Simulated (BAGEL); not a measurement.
**CH5AsS (AsH2(SMe)) at RI-MP2/def2-SVP (density fitting with qzvpp-jkfit)**

Aim: the energy change on altering one bond length of CH5AsS (AsH2(SMe)) at RI-MP2/def2-SVP (density fitting with qzvpp-jkfit), from 2 runs. 

The results are computed with BAGEL 1.2.2.

1 further run of the same task is left out (set aside as unsound or not needed).

### 1 Starting point

CH5AsS has 8 atoms, charge 0, and is taken as a singlet. SMILES: `[H][As]([H])SC`. Geometry: a GFN2-xTB relaxation, a rough one for these elements and not checked as a minimum. This is one conformer, not always the lowest.

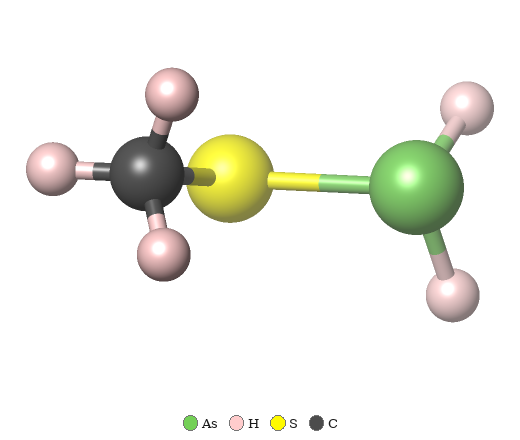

The structure, seen from a chosen angle (arsenic green, hydrogen pink, sulfur yellow, carbon dark grey).

### 2 The energy at RI-MP2/def2-SVP (density fitting with qzvpp-jkfit)

Input file input.json:

```json
{ "bagel": [

{
  "title": "molecule",
  "basis": "svp",
  "df_basis": "qzvpp-jkfit",
  "angstrom": true,
  "geometry": [
    { "atom": "As", "xyz": [    0.771300,    1.539280,    0.101560 ] },
    { "atom": "H", "xyz": [    2.030290,    1.546000,   -0.720430 ] },
    { "atom": "H", "xyz": [    0.206330,    2.601130,   -0.793130 ] },
    { "atom": "S", "xyz": [   -0.197270,   -0.132960,   -0.996110 ] },
    { "atom": "C", "xyz": [   -0.634210,   -1.222710,    0.410340 ] },
    { "atom": "H", "xyz": [    0.263710,   -1.533520,    0.937250 ] },
    { "atom": "H", "xyz": [   -1.124060,   -2.087910,   -0.022170 ] },
    { "atom": "H", "xyz": [   -1.316090,   -0.709300,    1.082690 ] }
  ]
},
{ "title": "hf", "charge": 0 },
{ "title": "mp2", "charge": 0, "ncore": 15 }

]}
```

Command:

```sh
$ BAGEL_NUM_THREADS=1 BAGEL input.json > input.out
```

The log of the run:

```text
* using 1 threads per process

  ===============================================================
  ===============================================================

  *** Geometry ***

  { "atom" : "As", "xyz" : [      1.457546,      2.908818,      0.191921 ] },
  { "atom" : "H", "xyz" : [      3.836692,      2.921517,     -1.361415 ] },
  { "atom" : "H", "xyz" : [      0.389907,      4.915423,     -1.498798 ] },
  { "atom" : "S", "xyz" : [     -0.372786,     -0.251258,     -1.882375 ] },
  { "atom" : "C", "xyz" : [     -1.198483,     -2.310587,      0.775430 ] },
  { "atom" : "H", "xyz" : [      0.498340,     -2.897933,      1.771146 ] },
  { "atom" : "H", "xyz" : [     -2.124166,     -3.945578,     -0.041895 ] },
  { "atom" : "H", "xyz" : [     -2.487050,     -1.340383,      2.045988 ] },

  Number of auxiliary basis functions:      559

  Since a DF basis is specified, we compute 2- and 3-index integrals:
    o Being stored without compression. Storage requirement is 0.035 GB

  Number of basis functions:       89
  Number of electrons      :       60

    * METHOD: MOLECULE                             0.85

  *** RHF ***

  === Nuclear Repulsion ===
   254.2669275928

      * DIIS with orbital gradients will be used.

  === RHF iteration (svp) ===
      0      -2672.00693210          0.00927621           0.25
      1      -2672.06345295          0.00393652           0.23
      2      -2672.07207880          0.00112809           0.20
      3      -2672.07316518          0.00017493           0.19
      4      -2672.07319960          0.00005540           0.21
      5      -2672.07320414          0.00001772           0.23
      6      -2672.07320464          0.00000634           0.24
      7      -2672.07320470          0.00000184           0.21
      8      -2672.07320470          0.00000055           0.22
      9      -2672.07320470          0.00000022           0.23
     10      -2672.07320470          0.00000006           0.23
     11      -2672.07320470          0.00000002           0.23
     12      -2672.07320470          0.00000001           0.20
    * SCF iteration converged.

    * Permanent dipole moment:
           (   -0.049328,     0.029096,    -0.474893) a.u.

    * METHOD: HF                                   3.50

  *** RHF ***

  === Nuclear Repulsion ===
   254.2669275928

      * DIIS with orbital gradients will be used.

  === RHF iteration (svp) ===
      0      -2672.07320470          0.00000000           0.25
    * SCF iteration converged.

    * Permanent dipole moment:
           (   -0.049328,     0.029096,    -0.474893) a.u.

  === DF-MP2 calculation ===

    * freezing 15 orbitals
    * 3-index integral transformation done
    * assembly done

      MP2 correlation energy:   -0.5151483999      0.14

      MP2 total energy:       -2672.5883531019

    * METHOD: MP2                                  0.70

  ===============================================================
```

It took 5.7 s on 1 thread of Intel Xeon at 2.50GHz (Skylake/Cascade Lake), shared host; peak memory 0.15 GiB.

### 3 The distorted shape, same level

Input file mp2.json:

```json
{ "bagel" : [

{
  "title" : "molecule",
  "basis" : "svp",
  "df_basis" : "qzvpp-jkfit",
  "angstrom" : "true",
  "geometry" : [
    { "atom" : "As", "xyz" : [    0.873557,    1.462287,    0.000732 ] },
    { "atom" : "H", "xyz" : [    2.132547,    1.469007,   -0.821258 ] },
    { "atom" : "H", "xyz" : [    0.308587,    2.524137,   -0.893958 ] },
    { "atom" : "S", "xyz" : [   -0.095013,   -0.209953,   -1.096938 ] },
    { "atom" : "C", "xyz" : [   -0.531953,   -1.299703,    0.309512 ] },
    { "atom" : "H", "xyz" : [    0.365967,   -1.610513,    0.836422 ] },
    { "atom" : "H", "xyz" : [   -1.021803,   -2.164903,   -0.122998 ] },
    { "atom" : "H", "xyz" : [   -1.316090,   -0.709300,    1.082690 ] }
  ]
},
{
  "title" : "hf"
},
{
  "title" : "mp2",
  "ncore" : 15
}

]}
```

Command:

```sh
$ BAGEL_NUM_THREADS=1 BAGEL mp2.json > mp2.out
```

The log of the run:

```text
* using 1 threads per process

  ===============================================================
  ===============================================================

  *** Geometry ***

  { "atom" : "As", "xyz" : [      1.650783,      2.763322,      0.001383 ] },
  { "atom" : "H", "xyz" : [      4.029930,      2.776021,     -1.551953 ] },
  { "atom" : "H", "xyz" : [      0.583145,      4.769928,     -1.689336 ] },
  { "atom" : "S", "xyz" : [     -0.179549,     -0.396754,     -2.072912 ] },
  { "atom" : "C", "xyz" : [     -1.005245,     -2.456083,      0.584893 ] },
  { "atom" : "H", "xyz" : [      0.691577,     -3.043428,      1.580609 ] },
  { "atom" : "H", "xyz" : [     -1.930928,     -4.091074,     -0.232433 ] },
  { "atom" : "H", "xyz" : [     -2.487050,     -1.340383,      2.045988 ] },

  Number of auxiliary basis functions:      559

  Since a DF basis is specified, we compute 2- and 3-index integrals:
    o Being stored without compression. Storage requirement is 0.035 GB

  Number of basis functions:       89
  Number of electrons      :       60

    * METHOD: MOLECULE                             0.71

  *** RHF ***

  === Nuclear Repulsion ===
   253.6018928218

      * DIIS with orbital gradients will be used.

  === RHF iteration (svp) ===
      0      -2671.99733989          0.00869572           0.20
      1      -2672.05065053          0.00373919           0.21
      2      -2672.05872352          0.00114249           0.21
      3      -2672.05982897          0.00016880           0.20
      4      -2672.05986101          0.00005213           0.23
      5      -2672.05986517          0.00001568           0.26
      6      -2672.05986556          0.00000547           0.19
      7      -2672.05986561          0.00000168           0.18
      8      -2672.05986561          0.00000053           0.17
      9      -2672.05986561          0.00000021           0.18
     10      -2672.05986561          0.00000006           0.27
     11      -2672.05986561          0.00000002           0.20
     12      -2672.05986561          0.00000001           0.18
    * SCF iteration converged.

    * Permanent dipole moment:
           (   -0.085365,     0.021570,    -0.437346) a.u.

    * METHOD: HF                                   3.17

  *** RHF ***

  === Nuclear Repulsion ===
   253.6018928218

      * DIIS with orbital gradients will be used.

  === RHF iteration (svp) ===
      0      -2672.05986561          0.00000000           0.23
    * SCF iteration converged.

    * Permanent dipole moment:
           (   -0.085365,     0.021570,    -0.437347) a.u.

  === DF-MP2 calculation ===

    * freezing 15 orbitals
    * 3-index integral transformation done
    * assembly done

      MP2 correlation energy:   -0.5172081247      0.09

      MP2 total energy:       -2672.5770737361

    * METHOD: MP2                                  0.59

  ===============================================================
```

It took 5.1 s on 1 thread of Intel Xeon at 2.50GHz (Skylake/Cascade Lake), shared host; peak memory 0.15 GiB.

### 4 What came out

Level: RI-MP2/def2-SVP (density fitting with qzvpp-jkfit), 15 core orbitals frozen.

| quantity | value |
| --- | --- |
| first shape: total energy | -2672.58835 Eh |
| first shape: correlation energy (15 core orbitals frozen) | -515.1 mEh |
| distorted shape: total energy | -2672.57707 Eh |
| distorted shape: correlation energy (15 core orbitals frozen) | -517.2 mEh |
| energy change with the C5–H8 bond stretched from 1.087 to 1.250 Å | 0.307 eV |

With the C5–H8 bond stretched from 1.087 to 1.250 Å the energy rises by 0.31 eV (7.1 kcal/mol). The first shape isn't relaxed at this level, so the change isn't measured from a minimum.
